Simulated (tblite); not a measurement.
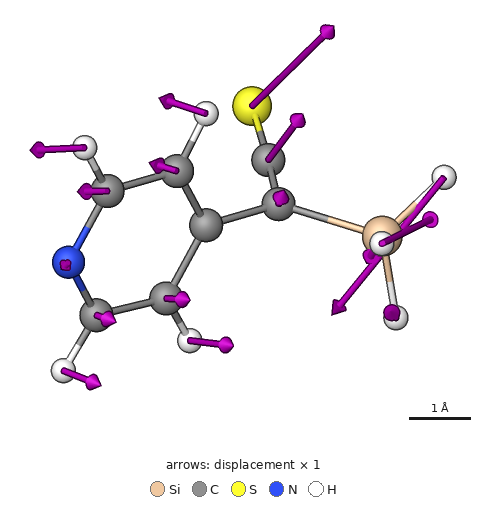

A relaxation of C₇H₇NSSi. The starting structure is drawn; purple arrows show the displacements, at their true length. The two geometries are superimposed by the best rigid fit.

The picture is a ball-and-stick view, seen at a tilt.

Level of theory: GFN2-xTB geometry optimisation, gas phase (tblite 0.8.0). 

> What happened in the run?

An H atom moves most after the best rigid fit: 3.22 Å. By element the largest moves are H 3.22 Å, S 2.97 Å, C 1.56 Å, Si 0.89 Å, N 0.25 Å. Among the contacts that change: C–S 1.627 → 1.557 Å, C–Si 1.850 → 1.910 Å, C–N 1.355 → 1.324 Å, C–H 1.108 → 1.082 Å. Bond angles that change, for instance: C–C–C 117.1° → 124.9°, Si–C–C 119.6° → 113.9°, N–C–H 120.7° → 115.6°. Among other motions, torsion angles change about C–Si by about 150°, C–C by about 85°. The energy falls by 50.0 kJ/mol in 205 geometry steps. The run took 1.2 s on 1 thread of AMD EPYC 9R45 96-Core Processor (shared host).
